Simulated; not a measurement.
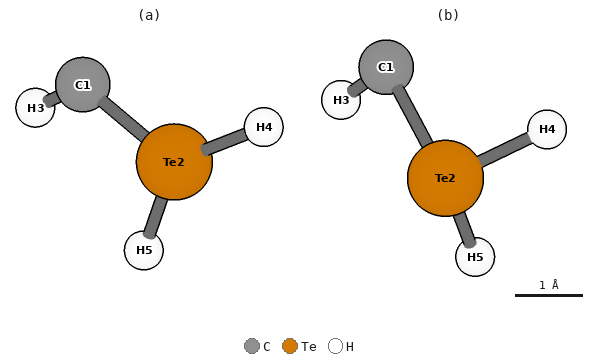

The structure of CH3Te (charge +1) before (left) and after (right) a relaxation, at one scale.

A ball-and-stick model, seen from a free direction.

All numbers below come from RKS PBE-D4/def2-SVP. (force threshold 0.03 eV/Å; at most 250 steps)

**What changed between the two?**

Te2 moves most after the best rigid fit: 0.59 Å. Largest moves by element: Te 0.59 Å, H 0.56 Å, C 0.27 Å. Near-neighbour distances that change, for instance: C1–Te2 1.939 → 2.144 Å, C1–H3 1.085 → 1.134 Å, Te2–H5 1.664 → 1.698 Å, Te2–H4 1.690 → 1.685 Å. Among the angles between lasting bonds that change: H4–Te2–H5 138.6° → 94.8°, C1–Te2–H4 125.2° → 92.9°, Te2–C1–H3 122.3° → 103.9°. Over 10 accepted moves (12 points after the start) the energy falls by 184.3 kJ/mol. The largest force component goes from 3 to 0.0093 eV/Å. The line search rejected the trial steps at points 6, 11 of the run, counted from 0.

Cost: the run behind this (5 atoms in its input) took 7.5 s on 2 threads of Arm Neoverse V2. Command: `dft run in.yaml --threads 2 --pin off --events-out ev --progress --plain --max-ram 4352MiB`. The host was shared, and the program was a development build.
